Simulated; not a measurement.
# Run report: C2H4NSn, single-point calculation

The run: single-point calculation of C2H4NSn, multiplicity 2, SMILES [CH3][SnH][C]#N. Method and program: UKS PBE/def2-SVP.

The geometry comes from this level: PBE0-D4/def2-TZVP.

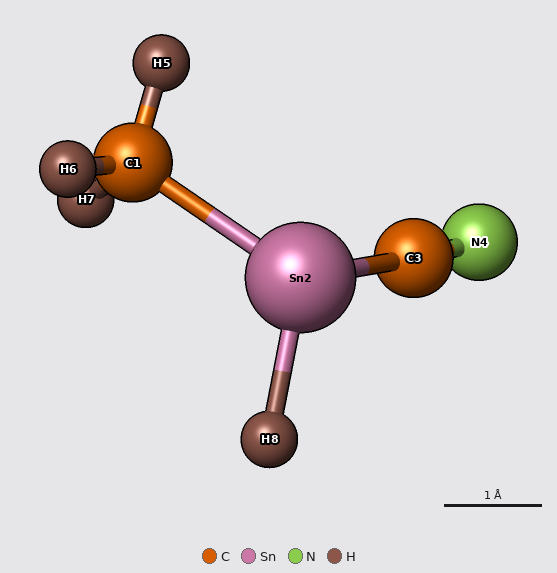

The input geometry (ball-and-stick view, seen at a tilt; atoms are numbered from 1 in the order of the input). Sticks mark near contacts. Bond lengths as drawn: C–H 1.09 Å, C–N 1.15 Å, C–Sn 2.13 to 2.15 Å and H–Sn 1.72 Å.

**The input**
```yaml
crystal:
  periodic: [true, true, true]
  atoms:
    - {symbol: C, position_ang: [-0.724996, 1.044685, -0.407000]}
    - {symbol: Sn, position_ang: [0.050529, -0.304050, 1.071328]}
    - {symbol: C, position_ang: [1.700629, -1.262940, 0.130695]}
    - {symbol: N, position_ang: [2.643478, -1.731165, -0.343004]}
    - {symbol: H, position_ang: [0.044790, 1.764526, -0.679099]}
    - {symbol: H, position_ang: [-1.596696, 1.563986, -0.012202]}
    - {symbol: H, position_ang: [-1.005552, 0.456591, -1.282204]}
    - {symbol: H, position_ang: [-1.020082, -1.588732, 1.465685]}
basis:
  gaussian: {orbitals: def2-SVP, nuclear_model: gaussian}
magnetization: {spin_polarized: true, initial_magnetization: 1}
hamiltonian: {xc: {name: PBE}, pseudopotentials: {relativity: scalar}}
output: {forces: true}
```

Hardware: 4 threads of Intel Xeon @ 2.80GHz, 23 GiB of memory available, shared host.

Command:
```bash
dft run in.yaml --threads 4 --pin off --events-out ev --progress --plain --max-ram 10444MiB
```

**The program's output**
```
Error: YAML parse error: error: line 2 column 3: crystal: missing field `lattice` (a structure is typed as `lattice` and `atoms`, a molecule's as `atoms` in Å alone, or read from a run's directory, `checkpoint`)
 --> <input>:2:3
  |
1 | crystal:
2 |   periodic: [true, true, true]
  |   ^ crystal: missing field `lattice` (a structure is typed as `lattice` and `atoms`, a molecule's as `atoms` in Å alone, or read from a run's directory, `checkpoint`)
3 |   atoms:
4 |     - {symbol: C, position_ang: [-0.724996, 1.044685, -0.407000]}
  |
```

**What the run reported**

| quantity | value |
| --- | --- |
| outcome | refused by the program |

**Diagnosis**

A setting was made wrong on purpose: periodic. The program refused the input: “YAML parse error: error: line 2 column 3: crystal: missing field `lattice` (a structure is typed as `lattice` and `atoms`, a molecule's as `atoms` in Å alone, or read from a run's directory, `checkpoint`) --> <input>:2:3 | 1 | crystal: 2 | periodic: [true, true, true] | ^ crystal: missing field `lattice` (a structure …”

Run time: the run behind this (8 atoms in its input) lasted 0.05 s of wall time on 4 threads of Intel Xeon at 2.8 GHz. The machine was shared, and the program was a development build.
